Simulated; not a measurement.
CH2F2 (charge +1): geometry relaxation

The run: geometry relaxation of CH2F2, charge +1, multiplicity 2. Method and program: PBE0/def2-SVP, UKS.

The geometry comes from this level: PBE0-D4/def2-TZVP. Figures and captions count atoms from 1; the log counts them from 0 in places.

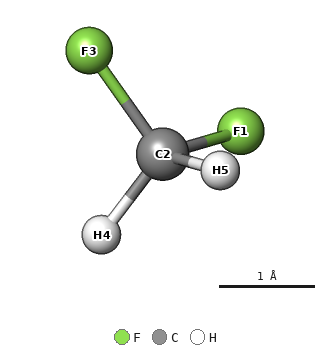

**Figure 1.** The structure as given in the input (ball-and-stick view, seen at a tilt; atoms are numbered from 1 in the order of the input).

Input:
```yaml
crystal:
  periodic: [false, false, false]
  atoms:
    - symbol: F
      position_ang: [-1.073300, 0.191200, 0.698300]
    - symbol: C
      position_ang: [0.010100, -0.016900, -0.082300]
    - symbol: F
      position_ang: [1.090500, -0.179200, 0.713200]
    - symbol: H
      position_ang: [-0.142700, -0.932900, -0.659500]
    - symbol: H
      position_ang: [0.165300, 0.864200, -0.711100]
basis:
  gaussian:
    orbitals: def2-SVP
total_charge: 1
magnetization:
  spin_polarized: true
  initial_magnetization: 1
hamiltonian:
  xc: pbe0
relax: {}
```

Hardware: 1 thread of Arm Neoverse V2, 24 GiB of memory available, shared host.

Launch command:
```bash
dft run input.yaml --threads 1 --pin off --max-ram 3480MiB --events-out events.jsonl --progress --plain --runs-dir runs
```

What the program printed:
```
The last accepted step is kept in runs//last_step.txt (removed where the run ends without a failure and the disk answers)
Functional definition: PBE0
  name "PBE0"
  parameter a = 0.25
  parameter kappa = 0.804
  parameter beta = 0.06672455060314922
  exchange = (1 - a)*pbe_x(kappa = kappa, mu = beta*pi^2/3) + a*exact_x
  correlation = pbe_c(beta = beta)
555 factors; integrals over basis functions are off by at most 2.2e-4 eV
mean field evaluation 1: about -6473.6222 eV, gradient 4.0e1 eV
mean field evaluation 2: about -6467.6818 eV, gradient 6.0e1 eV
mean field evaluation 4: about -6478.7277 eV, gradient 1.7e0 eV
mean field evaluation 8: about -6478.7619 eV, gradient 7.5e-2 eV
mean field evaluation 16: about -6478.7620 eV, gradient 1.7e-5 eV
mean field -6478.76200328 eV, -238.0901121579 hartree, gradient 1.7e-5 eV, S^2 0.753371; 2 other end points of the search recorded, 0 dependent functions left out
the calculation of the forces begins
reference -6478.76201538 eV, -238.0901126028 hartree; 13, 12 occupied and 39, 40 virtual orbitals, 555 factors
relax step   1: F+E_penalty+E_count = -6478.76200328 eV  Δ(F+E_penalty+E_count) = +0.000e0 eV  max|allowed force component| = 6.857e0 eV/Å  Δτ_max = 0.0000 Å  (40 SCF iters, accepted)
these checks for a lower state are left out or cut short: starts, cluster_reference, orbital_swaps, neighbouring_geometries, increment
555 factors; integrals over basis functions are off by at most 2.5e-4 eV
mean field -6479.12375812 eV, -238.1034064031 hartree, gradient 8.9e-6 eV, S^2 0.753759; 0 other end points of the search recorded, 0 dependent functions left out
the calculation of the forces begins
reference -6479.12377036 eV, -238.1034068528 hartree; 13, 12 occupied and 39, 40 virtual orbitals, 555 factors
relax step   2: F+E_penalty+E_count = -6479.12375812 eV  Δ(F+E_penalty+E_count) = -3.618e-1 eV  max|allowed force component| = 3.839e0 eV/Å  Δτ_max = 0.0543 Å  (33 SCF iters, accepted)
these checks for a lower state are left out or cut short: starts, cluster_reference, orbital_swaps, neighbouring_geometries, increment
555 factors; integrals over basis functions are off by at most 3.6e-4 eV
mean field evaluation 32: about -6479.3120 eV, gradient 9.0e-2 eV
mean field -6479.31200775 eV, -238.1103244495 hartree, gradient 1.3e-5 eV, S^2 0.753875; 0 other end points of the search recorded, 0 dependent functions left out
the calculation of the forces begins
reference -6479.31201997 eV, -238.1103248985 hartree; 13, 12 occupied and 39, 40 virtual orbitals, 555 factors
relax step   3: F+E_penalty+E_count = -6479.31200775 eV  Δ(F+E_penalty+E_count) = -1.882e-1 eV  max|allowed force component| = 2.280e0 eV/Å  Δτ_max = 0.1134 Å  (35 SCF iters, accepted)
these checks for a lower state are left out or cut short: starts, cluster_reference, orbital_swaps, neighbouring_geometries, increment
555 factors; integrals over basis functions are off by at most 3.7e-4 eV
mean field -6479.35551171 eV, -238.1119231904 hartree, gradient 1.7e-5 eV, S^2 0.753653; 0 other end points of the search recorded, 0 dependent functions left out
the calculation of the forces begins
reference -6479.35552370 eV, -238.1119236312 hartree; 13, 12 occupied and 39, 40 virtual orbitals, 555 factors
relax step   4: F+E_penalty+E_count = -6479.35551171 eV  Δ(F+E_penalty+E_count) = -4.350e-2 eV  max|allowed force component| = 3.003e-1 eV/Å  Δτ_max = 0.0186 Å  (31 SCF iters, accepted)
these checks for a lower state are left out or cut short: starts, cluster_reference, orbital_swaps, neighbouring_geometries, increment
555 factors; integrals over basis functions are off by at most 4.0e-4 eV
mean field -6479.35895995 eV, -238.1120499110 hartree, gradient 1.3e-5 eV, S^2 0.753590; 0 other end points of the search recorded, 0 dependent functions left out
the calculation of the forces begins
reference -6479.35897194 eV, -238.1120503517 hartree; 13, 12 occupied and 39, 40 virtual orbitals, 555 factors
relax step   5: F+E_penalty+E_count = -6479.35895995 eV  Δ(F+E_penalty+E_count) = -3.448e-3 eV  max|allowed force component| = 7.151e-2 eV/Å  Δτ_max = 0.0075 Å  (31 SCF iters, accepted)
these checks for a lower state are left out or cut short: starts, cluster_reference, orbital_swaps, neighbouring_geometries, increment
555 factors; integrals over basis functions are off by at most 4.3e-4 eV
mean field -6479.35934288 eV, -238.1120639833 hartree, gradient 1.4e-5 eV, S^2 0.753560; 0 other end points of the search recorded, 0 dependent functions left out
the calculation of the forces begins
reference -6479.35935489 eV, -238.1120644245 hartree; 13, 12 occupied and 39, 40 virtual orbitals, 555 factors
relax step   6: F+E_penalty+E_count = -6479.35934288 eV  Δ(F+E_penalty+E_count) = -3.829e-4 eV  max|allowed force component| = 8.684e-3 eV/Å  Δτ_max = 0.0057 Å  (26 SCF iters, accepted)
555 factors; integrals over basis functions are off by at most 4.3e-4 eV
mean field evaluation 64: about -6479.3588 eV, gradient 2.7e-1 eV
```

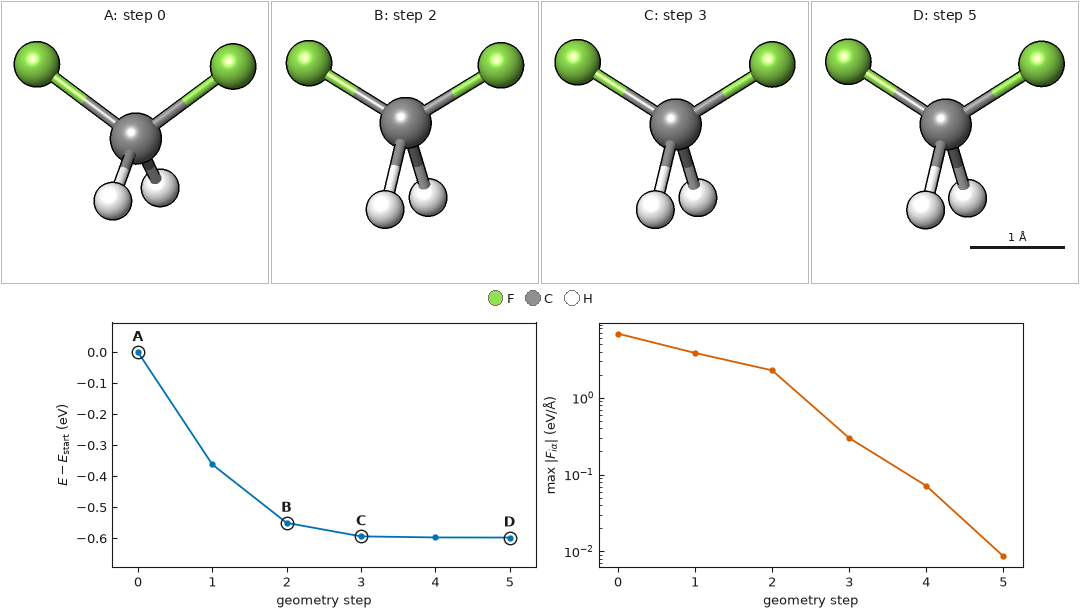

**Figure 2.** Frames of the relaxation (ball-and-stick view, seen at a tilt) above the curves, on which the letters mark them (the first geometry is step 0 here and step 1 in the log).

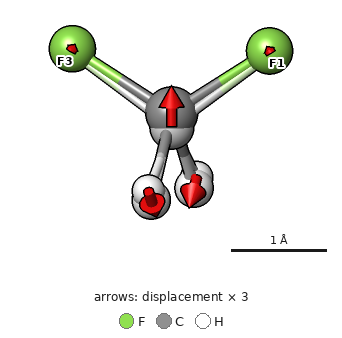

**Figure 3.** Start (faint) and end (solid) with the displacements as red arrows, magnified 3 times (ball-and-stick view, seen at a tilt). The two geometries are laid on each other by the best rigid fit. After 5 geometry steps the energy has fallen by 0.597 eV. The largest force component goes from 6.9 to 0.0087 eV/Å. The largest move after the best rigid fit is that of C2, 0.15 Å. Largest moves by element: C 0.15 Å, H 0.15 Å, F 0.03 Å. Distances before and after: C2–H4 1.093 → 1.179 Å, C2–F3 1.351 → 1.269 Å. Among the angles that change: H4–C2–H5 113.0° → 86.6°, F1–C2–F3 108.6° → 116.8°, F1–C2–H4 108.8° → 112.4°. (Atoms are counted from 1 in the order of the input.)

```
mean field -6479.35934288 eV, -238.1120639833 hartree, gradient 1.4e-5 eV, S^2 0.753560; 1 other end points of the search recorded, 0 dependent functions left out
the calculation of the forces begins
reference -6479.35935489 eV, -238.1120644245 hartree; 13, 12 occupied and 39, 40 virtual orbitals, 555 factors
Total energy: -6479.35935489 eV, -238.1120644245 hartree
Atom 0 at    -1.056442     0.189116     0.726123 Å, force     0.004458    -0.000614     0.005548 eV/Å
Atom 1 at     0.009831    -0.012489     0.068683 Å, force     0.000020    -0.000220    -0.008684 eV/Å
Atom 2 at     1.073542    -0.175503     0.740811 Å, force    -0.004480     0.000916     0.005488 eV/Å
Atom 3 at    -0.125078    -0.834191    -0.765648 Å, force    -0.000884    -0.005208    -0.001028 eV/Å
Atom 4 at     0.148046     0.759467    -0.811369 Å, force     0.000886     0.005125    -0.001323 eV/Å
Dipole moment:     0.001533    -0.023076    -0.795159 e Å
```

Trajectory as extended XYZ (Å, eV, eV/Å), 6 frames, from step=1 to step=6:
```
5
Properties=species:S:1:pos:R:3:forces:R:3 step=1 energy=-6478.76200
F    -1.0733    0.1912    0.6983    1.7268  -0.3503  -1.8973
C     0.0101   -0.0169   -0.0823   -0.0126   0.2014   6.8568
F     1.0905   -0.1792    0.7132   -1.7194   0.2396  -1.9208
H    -0.1427   -0.9329   -0.6595   -0.2119  -1.2974  -1.4845
H     0.1653    0.8642   -0.7111    0.2172   1.2067  -1.5542
5
Properties=species:S:1:pos:R:3:forces:R:3 step=2 energy=-6479.12376
F    -1.0730    0.1910    0.6913    1.2749  -0.2482  -1.0339
C     0.0100   -0.0153   -0.0280   -0.0070   0.1121   3.8386
F     1.0902   -0.1793    0.7062   -1.2711   0.1876  -1.0515
H    -0.1426   -0.9331   -0.6797   -0.0467  -0.3074  -0.8688
H     0.1653    0.8632   -0.7312    0.0498   0.2559  -0.8844
5
Properties=species:S:1:pos:R:3:forces:R:3 step=3 energy=-6479.31201
F    -1.0492    0.1875    0.7111   -1.0789   0.2123   0.9571
C     0.0098   -0.0120    0.0854    0.0040  -0.0659  -2.2800
F     1.0664   -0.1747    0.7257    1.0755  -0.1565   0.9722
H    -0.1286   -0.8543   -0.7583    0.0596   0.3549   0.1654
H     0.1515    0.7800   -0.8052   -0.0603  -0.3448   0.1853
5
Properties=species:S:1:pos:R:3:forces:R:3 step=4 energy=-6479.35551
F    -1.0648    0.1904    0.7208    0.3002  -0.0516  -0.0038
C     0.0098   -0.0125    0.0695    0.0004  -0.0031  -0.1151
F     1.0819   -0.1771    0.7357   -0.3003   0.0512  -0.0081
H    -0.1271   -0.8458   -0.7605    0.0213   0.1266   0.0599
H     0.1500    0.7714   -0.8069   -0.0215  -0.1231   0.0670
5
Properties=species:S:1:pos:R:3:forces:R:3 step=5 energy=-6479.35896
F    -1.0588    0.1894    0.7231    0.0714  -0.0115   0.0247
C     0.0098   -0.0125    0.0680    0.0001  -0.0007  -0.0284
F     1.0760   -0.1760    0.7379   -0.0715   0.0129   0.0237
H    -0.1259   -0.8386   -0.7622    0.0039   0.0224  -0.0107
H     0.1488    0.7641   -0.8082   -0.0039  -0.0230  -0.0093
5
Properties=species:S:1:pos:R:3:forces:R:3 step=6 energy=-6479.35934
F    -1.0564    0.1891    0.7261    0.0045  -0.0006   0.0055
C     0.0098   -0.0125    0.0687    0.0000  -0.0002  -0.0087
F     1.0735   -0.1755    0.7408   -0.0045   0.0009   0.0055
H    -0.1251   -0.8342   -0.7656   -0.0009  -0.0052  -0.0010
H     0.1480    0.7595   -0.8114    0.0009   0.0051  -0.0013
```

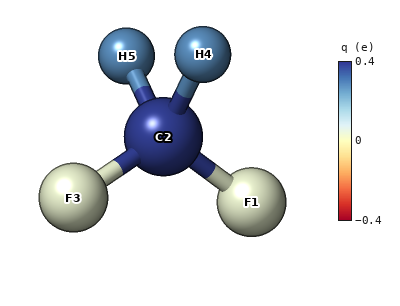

**Figure 4.** Mulliken charges, as the colour of each atom (ball-and-stick view, seen at a tilt; atoms are numbered from 1 in the order of the input). By element: F +0.03, C +0.38 and H +0.28 e.

Results in brief:

| quantity | value |
| --- | --- |
| outcome | converged |
| total energy | −238.112064 hartree |
| basis functions | 52 |
| largest force | 0.009 eV/Å |
| ⟨S²⟩ | 0.754 |
| SCF solution under orbital rotations | stable |
| wall time | 10 s |
| peak memory | 0.11 GiB |
